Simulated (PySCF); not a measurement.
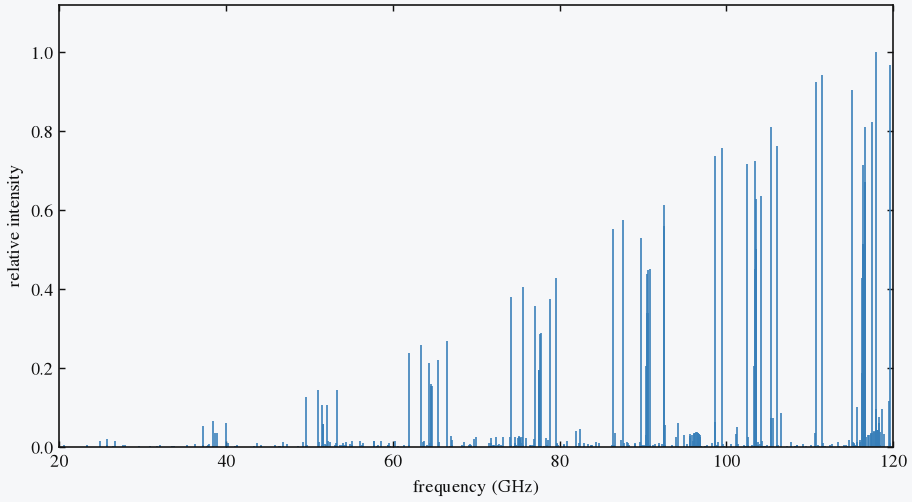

C₃H₅F, SMILES FC1CC1. Simulated rotational absorption lines between 20 and 120 GHz at 40 K: rigid rotor with the equilibrium constants and dipole of one optimised conformer (PBE0-D3(BJ)/def2-SVP, PySCF 2.14.0), commonest isotopes; no centrifugal distortion, hyperfine structure, internal rotation or nuclear-spin weights; lines within 1 MHz of each other are summed.

**What are the rotational constants, and what kind of rotor is it?**

Rotational constants A, B, C = 17.22, 6.902, 5.992 GHz; Ray's κ = −0.84, an asymmetric top on the prolate side.

**Which dipole components drive the lines?**

|μa|, |μb|, |μc| = 1.45, 0.00, 0.64 D; a-type lines carry 87 % of the intensity in this range.

Note: coarse grid, loose stop and no frequency check, small forces are noise and the end may be a saddle.

Cost: the PBE0-D3(BJ)/def2-SVP geometry optimisation behind this (9 atoms in its input) took 15 s of wall time on one thread (processor not recorded).
